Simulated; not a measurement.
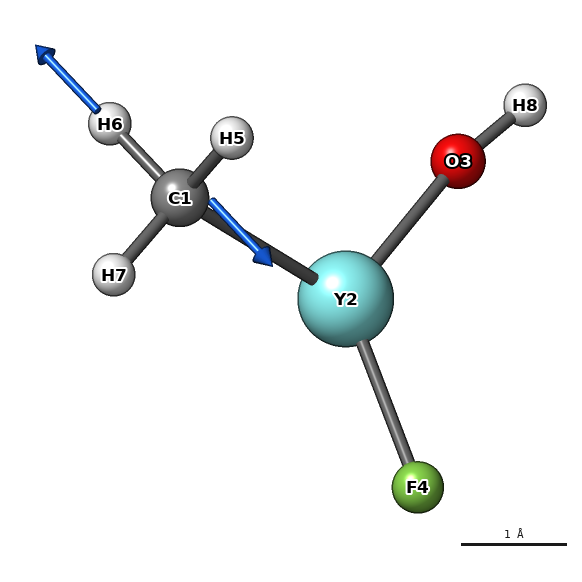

Arrows show the forces on the atoms, 7 Å of arrow for 1 eV/Å; forces under a tenth of the largest aren't drawn. Charge 0, singlet. Level of theory: PBE0-D4/def2-TZVP.

**Which bond do the forces act along most?**

C1–H6, now 1.094 Å: the forces push its atoms apart, so a first step downhill lengthens it.

List the force components in the frame of the picture (x right, y up, z towards the viewer), in eV/Å.

```json
{"atom": "C1", "Fx": "0.08", "Fy": "−0.09", "Fz": "0.06"}
{"atom": "Y2", "Fx": "0.00", "Fy": "0.00", "Fz": "0.00"}
{"atom": "O3", "Fx": "0.00", "Fy": "0.00", "Fz": "0.00"}
{"atom": "F4", "Fx": "0.00", "Fy": "0.00", "Fz": "0.00"}
{"atom": "H5", "Fx": "0.00", "Fy": "0.00", "Fz": "0.00"}
{"atom": "H6", "Fx": "−0.09", "Fy": "0.09", "Fz": "−0.06"}
{"atom": "H7", "Fx": "0.00", "Fy": "0.00", "Fz": "0.00"}
{"atom": "H8", "Fx": "0.00", "Fy": "0.00", "Fz": "0.00"}
```

Time and hardware: the run behind this (8 atoms in its input) needed 8.5 s (wall time) on 4 threads (processor not recorded). The program was a development build.
